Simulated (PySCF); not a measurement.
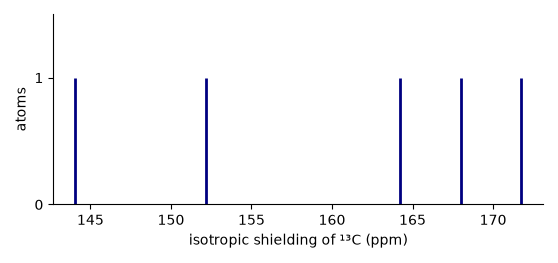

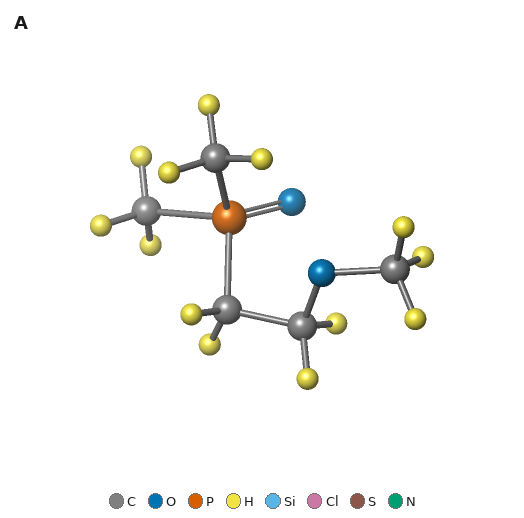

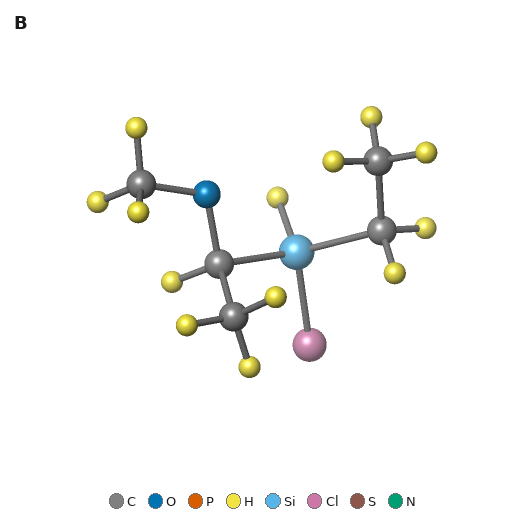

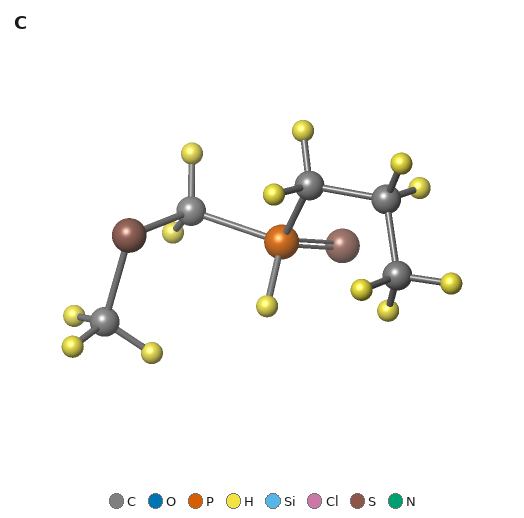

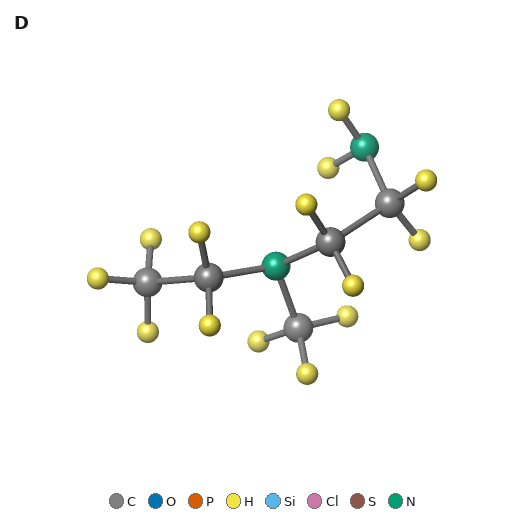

The sticks are computed shieldings of one of the molecules, for one fixed geometry (GFN2-xTB) with near-equal lines merged to their mean. Low shielding means a high chemical shift. Method: GIAO PBE0/pcSseg-1 NMR shielding, non-relativistic, gas phase (PySCF 2.14.0).

Match the spectrum to a structure.

Answer. C, `CCC[P@H](=S)CSC`. Its 5 C atoms give lines at 144.1, 152.2, 164.2, 168.0, 171.7 ppm.

The geometry is semi-empirical. Around P, Si such bond lengths and angles can be off by a tenth of an ångström or more and by several degrees, and values that hang on the shape move with them.

Timing: 4 timed runs behind this (PBE0/pcSseg-1 NMR shielding; inputs of 21 atoms) took 19 to 46 s of wall time each, on one thread of various AMD EPYC, Arm Neoverse and Intel Xeon processors. The hosts were shared with other jobs.
